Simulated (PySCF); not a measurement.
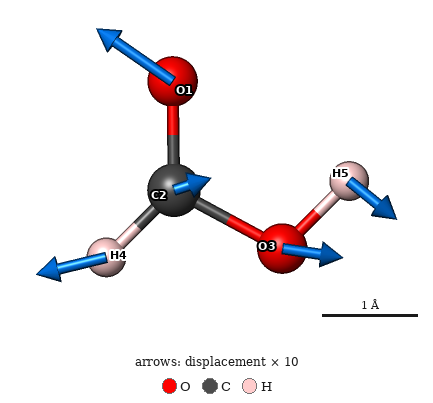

This is a relaxation of CH$_{2}$O$_{2}$. The starting structure is drawn; blue arrows show the displacements, 10 times their true length. The two geometries are superimposed by the best rigid fit.

Style: ball-and-stick. Shown face on.

The start comes from MMFF94s. Its atoms were then displaced at random by about 0.03 Å.

Computed with PBE0-D3(BJ)/def2-SVP geometry optimisation, gas phase (PySCF). 

> What did the optimiser do to the structure, and how much energy did it gain?

The energy falls by 54.9 kJ/mol in 7 geometry steps. The largest move after the best rigid fit is that of O1, 0.099 Å. Largest moves by element: O 0.099 Å, H 0.077 Å, C 0.042 Å. Some distances before and after: C2–H4 1.005 → 1.110 Å, O1–C2 1.145 → 1.196 Å, C2–O3 1.299 → 1.332 Å, O3–H5 1.003 → 0.971 Å. Bond angles that change, for instance: O1–C2–H4 134.0° → 125.1°, O1–C2–O3 119.0° → 125.1°, O3–C2–H4 107.1° → 109.7°.

The PBE0-D3(BJ)/def2-SVP geometry optimisation behind this (5 atoms in its input) took 3.4 s (wall time) on one thread of AMD EPYC 9R45, with a peak memory of 0.26 GiB. The host was shared with other jobs.
